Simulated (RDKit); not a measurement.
# C$_{4}$H$_{7}$S (charge −1): single-point calculation

The run: single-point calculation of C$_{4}$H$_{7}$S, charge −1. Method and program: MMFF94 (RDKit 2026.09.1).

The geometry comes from this level: GFN2-xTB.

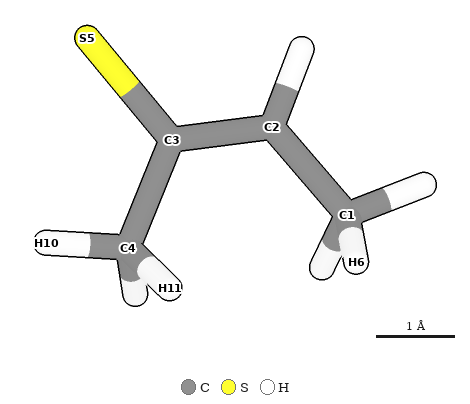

*The structure (stick view, seen at a tilt; atoms are numbered from 1 in the order of the input).*

## Input file (run.py)
```python
# MMFF94 energy with RDKit
import json
import numpy as np
from rdkit import Chem
from rdkit.Chem import AllChem
from rdkit.Chem import rdDetermineBonds

molecule = Chem.MolFromXYZFile("mol.xyz")
rdDetermineBonds.DetermineBonds(molecule, charge=-1)
print("perceived SMILES:", Chem.MolToSmiles(Chem.RemoveHs(molecule)))
symbols = [a.GetSymbol() for a in molecule.GetAtoms()]
start = molecule.GetConformer().GetPositions().copy()

props = AllChem.MMFFGetMoleculeProperties(molecule, mmffVariant="MMFF94")
ff = AllChem.MMFFGetMoleculeForceField(molecule, props)
e = ff.CalcEnergy()
g = np.array(ff.CalcGrad()).reshape(-1, 3)
print(f"MMFF94 energy {e:.5f} kcal/mol, gradient norm {np.linalg.norm(g):.4f} kcal/mol/angstrom")
print("atom  type  charge   gradient")
for i, a in enumerate(symbols):
    print(f"{a:<2}{i + 1:<3} {props.GetMMFFAtomType(i):4d} {props.GetMMFFPartialCharge(i):8.4f}  " + " ".join(f"{c:9.4f}" for c in g[i]))
names = ["Bond", "Angle", "StretchBend", "Oop", "Torsion", "VdW", "Ele"]
terms = []
for name in names:
    for other in names:
        getattr(props, f"SetMMFF{other}Term")(other == name)
    terms.append(AllChem.MMFFGetMoleculeForceField(molecule, props).CalcEnergy())
    print(f"{name:<12} {terms[-1]:11.5f} kcal/mol")
json.dump(dict(symbols=symbols, start=start.tolist(), energy=e, gradient=g.tolist(), charges_other=[props.GetMMFFPartialCharge(i) for i in range(len(symbols))], atom_types=[str(props.GetMMFFAtomType(i)) for i in range(len(symbols))], energy_term_names=names, energy_terms=terms), open("results.json", "w"))
```

## File mol.xyz
```
12

C     -1.203880    -0.694130     0.740510
C     -0.229040     0.432890     0.937020
C      0.725540     0.769510     0.050140
C      0.869580    -0.000520    -1.241530
S      1.824150     2.063840     0.302290
H     -1.815160    -0.549650    -0.157890
H     -0.692940    -1.657280     0.626180
H     -1.877710    -0.772290     1.594750
H     -0.315910     0.997400     1.854770
H      1.687300     0.412490    -1.829590
H     -0.049780     0.053990    -1.832430
H      1.077850    -1.056240    -1.044220
```

Hardware: 1 thread of Arm Neoverse V1, 24 GiB of memory available, shared host.

Launch command:
```bash
python run.py
```

## Log
```
perceived SMILES: C/C=C(\C)[S-]
MMFF94 energy -6.75962 kcal/mol, gradient norm 32.3218 kcal/mol/angstrom
atom  type  charge   gradient
C 1      1   0.1382    -2.6362    0.2139    3.9904
C 2      2  -0.2882    10.2523   16.1640    8.0281
C 3      2  -0.1882     7.8126    3.2218   -6.2144
C 4      1   0.1382     0.6563   -3.3881   -5.6250
S 5     72  -0.9500   -11.0677  -10.8030    0.4654
H 6      5   0.0000     0.5966   -3.6621   -1.9932
H 7      5   0.0000    -1.6832   -1.4416   -3.5818
H 8      5   0.0000     0.8546   -0.9081   -2.5031
H 9      5   0.1500     0.6468   -2.3167   -4.1910
H 10     5   0.0000    -2.0654    4.5491    9.3814
H 11     5   0.0000    -0.3691   -2.1731    2.0324
H 12     5   0.0000    -2.9978    0.5438    0.2109
Bond             0.59635 kcal/mol
Angle            2.85642 kcal/mol
StretchBend     -0.45774 kcal/mol
Oop              0.00001 kcal/mol
Torsion         -0.62337 kcal/mol
VdW              7.89110 kcal/mol
Ele            -17.02240 kcal/mol
```

## Summary

| quantity | value |
| --- | --- |
| outcome | converged |
| total energy | −0.010772 hartree |
| largest force | 0.900 eV/Å |
| peak memory | 0.075 GiB |

Run time: the RDKit run behind this (12 atoms in its input) needed 0.2 s (wall time) on one thread of Arm Neoverse V1. The machine was shared with other jobs, which can slow a run.
